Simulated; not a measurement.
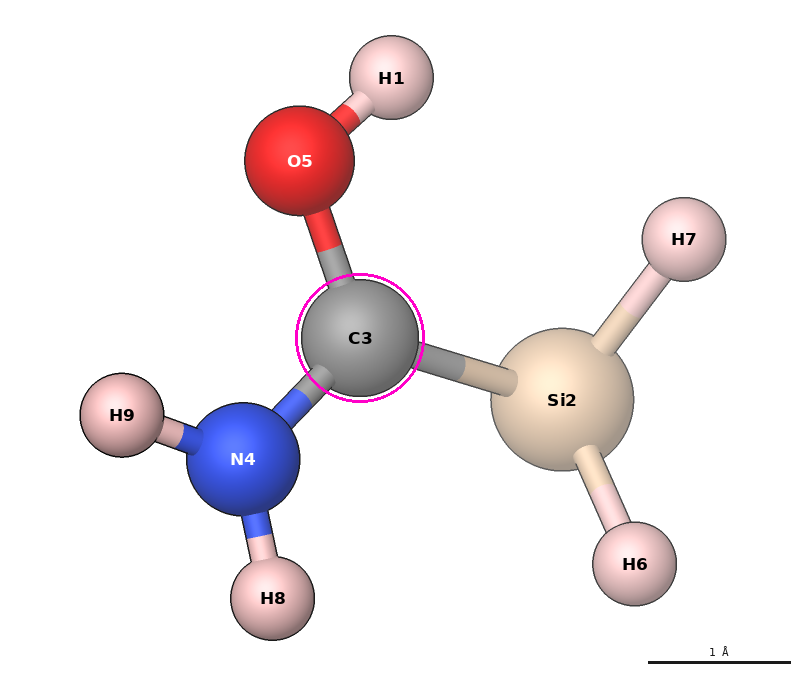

Orthographic view. Atoms fade into the background with distance from the viewer. Computed geometry: PBE0-D4/def2-TZVP optimisation.

**Which atoms are bonded to the circled atom?**

The circled atom is C3; it is bonded to Si2, N4, O5.

**Which atom is farthest from the viewer?**

Si2, 1.1 Å behind the mean position.

**Which two atoms are farthest apart in space?**

H7 and H9, 4.47 Å.

The PBE0-D4/def2-TZVP run behind this (9 atoms in its input) took 47 s of wall time on 4 threads of Arm Neoverse V2. The host was shared, so the time is rough. The program was a development build.
